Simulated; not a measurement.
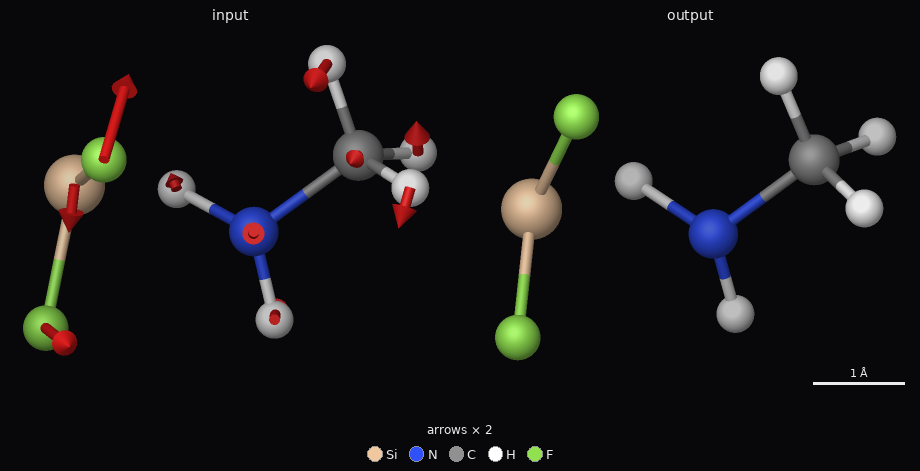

The structure of CH5F2NSi before (left) and after (right) a constrained relaxation, at one scale. The red arrows give the displacements, 2 times their true length.

Style: ball-and-stick. Shown from a free direction.

The reaction that was planned forms N2–H4 and breaks Si1–N2, Si1–H4 (atoms numbered from 1 in input order).

Theory: RKS PBE0-D4/def2-SVP.

Input file:
```yaml
crystal:
  periodic: [false, false, false]
  atoms:
    - {symbol: Si, position_ang: [-1.489800, 0.708500, 0.932700]}
    - {symbol: N, position_ang: [0.400400, -0.050200, 0.322700]}
    - {symbol: C, position_ang: [0.631800, -0.797800, -0.886000]}
    - {symbol: H, position_ang: [-0.311800, -0.720000, 1.230400]}
    - {symbol: F, position_ang: [-1.795100, 1.564400, -0.403300]}
    - {symbol: F, position_ang: [-0.719900, 1.896400, 1.719100]}
    - {symbol: H, position_ang: [1.242600, 0.345000, 0.724400]}
    - {symbol: H, position_ang: [-0.329800, -1.137000, -1.268400]}
    - {symbol: H, position_ang: [1.087000, -0.144600, -1.633900]}
    - {symbol: H, position_ang: [1.284500, -1.664700, -0.737600]}
basis:
  gaussian: {orbitals: def2-SVP}
hamiltonian: {xc: pbe0, dispersion: d4}
relax: {f_tol: 0.08, max_steps: 120, escape_saddle: false, constraints: [{distance: [1, 3]}, {distance: [0, 1]}, {distance: [0, 3]}]}
```

### What changed between the two?

The optimiser took 14 steps. The largest move after the best rigid fit is that of F5, 0.67 Å. Largest moves by element: F 0.67 Å, H 0.44 Å, Si 0.28 Å, N 0.15 Å, C 0.12 Å. Near-neighbour distances that change, for instance: Si1–F5 1.616 → 1.644 Å, C3–H8 1.089 → 1.101 Å, N2–C3 1.440 → 1.449 Å, N2–H7 1.013 → 1.022 Å. Bond angles that change, for instance: H4–N2–H7 111.7° → 105.3°, F5–Si1–F6 95.9° → 102.0°, C3–N2–H4 113.3° → 116.2°. The run took roughly 40 core-seconds on a shared host.
